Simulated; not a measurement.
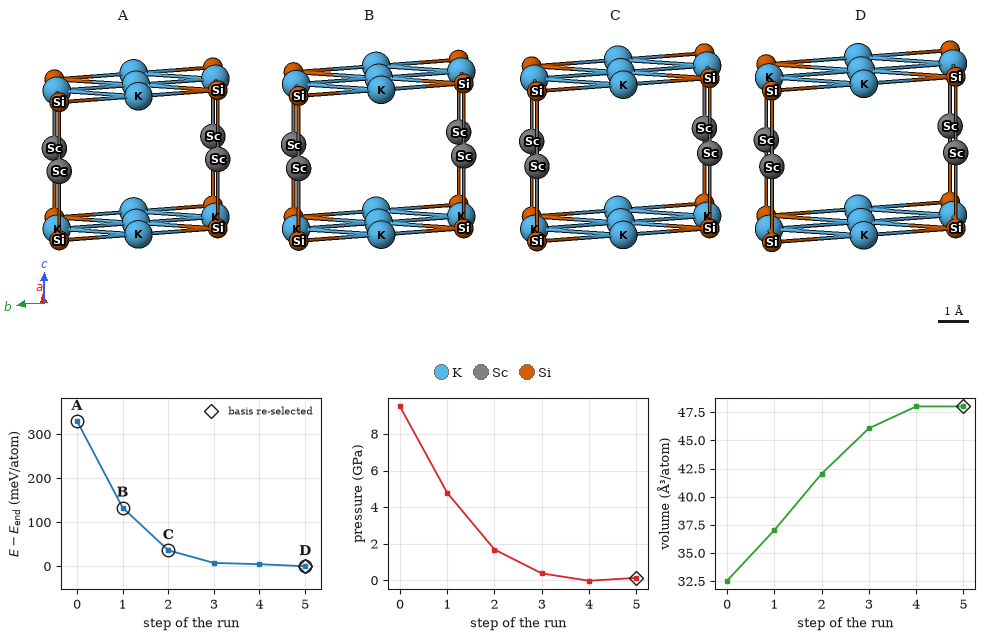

Frames of a relaxation of solid K3ScSi (a generated structure, set up in P6/mmm) (coarse preliminary run), marked on the history of the run. The picture is a ball-and-stick view of the cell of the calculation, seen from a free direction.

Level of theory: DFT PBE, scalar-relativistic, plane waves, PAW. Set-up: plane-wave cutoff 420 eV; k-point mesh 3 × 3 × 4; occupations gaussian; smearing width 0.1 eV; no spin polarisation; cell and atoms relaxed; force threshold 0.04 eV/Å; at most 70 steps.

Describe the path.

Answer. No atom moves by more than 0.005 Å relative to the cell. The drawn cell changes as follows: a = b 6.307 → 7.314 Å (+16.0 %), c 4.723 → 5.181 Å (+9.7 %); the volume changes by +47.5 %. Near-neighbour distances that change, for instance: K–Si 3.154 → 3.657 Å, K–K 3.154 → 3.657 Å, Sc–Si 2.361 → 2.591 Å. The space group stays P6/mmm (No. 191). The energy falls by 330 meV per atom in 4 accepted moves (5 points after the start). All forces vanish by symmetry, so only the cell relaxes. The pressure goes from 9.50 to 0.14 GPa. At 1 point the geometry stayed and the basis and grid were re-selected for the new cell (energy shift of 4.6 meV per atom at most each time). The run took 15 s on 1 thread of Arm Neoverse V2, on a shared host, peak memory 0.45 GiB. Energy changes below include the shifts from bases selected anew. From step 0 to 1: volume +13.8 %, energy −197 meV per atom. From step 1 to 2: volume +13.5 %, energy −96.8 meV per atom. From step 2 to 5: volume +14.2 %, energy −36.3 meV per atom.
